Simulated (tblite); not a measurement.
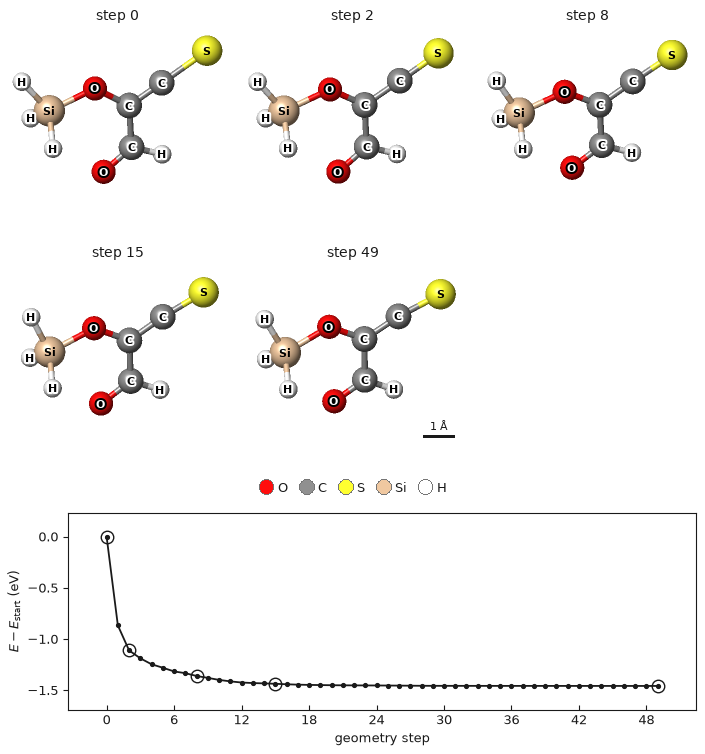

Frames of a relaxation of C3H4O2SSi, marked on the history of the run. A ball-and-stick model, seen from a free direction.

Method: tblite 0.8.0, GFN2-xTB geometry optimisation, gas phase. 

Describe the path.

The atom that moves furthest after the best rigid fit is an O atom (0.32 Å). By element the largest moves are O 0.32 Å, H 0.27 Å, S 0.23 Å, Si 0.18 Å, C 0.17 Å. Near-neighbour distances that change, for instance: O–Si 3.047 → 2.570 Å, C–S 1.805 → 1.549 Å, C–O 1.393 → 1.337 Å, C–C 1.495 → 1.456 Å. Bond angles that change, for instance: O–Si–H 107.9° → 92.8°, C–C–O 126.4° → 117.1°, C–C–O 115.4° → 124.1°. The energy falls by 1.458 eV in 49 geometry steps. Cost: 1.1 s on 1 thread of Intel(R) Xeon(R) Processor @ 2.50GHz, on a shared host. From step 0 to 2: the S atom moves most (0.15 Å), energy −1.111 eV. From step 2 to 8: an O atom moves most (0.15 Å), energy −0.250 eV. From step 8 to 15: an H atom moves most (0.15 Å), energy −0.076 eV. From step 15 to 49: an O atom moves most (0.11 Å), energy −0.021 eV.

```tsv
step	E − E(0), eV
0	0.0000
1	-0.8665
2	-1.1109
3	-1.1881
4	-1.2463
5	-1.2799
6	-1.3160
7	-1.3331
8	-1.3605
9	-1.3789
10	-1.3987
12	-1.4242
14	-1.4328
16	-1.4413
18	-1.4475
20	-1.4506
22	-1.4522
24	-1.4532
26	-1.4545
28	-1.4561
31	-1.4568
33	-1.4570
35	-1.4572
37	-1.4572
39	-1.4574
41	-1.4575
43	-1.4575
45	-1.4576
47	-1.4577
49	-1.4577
```
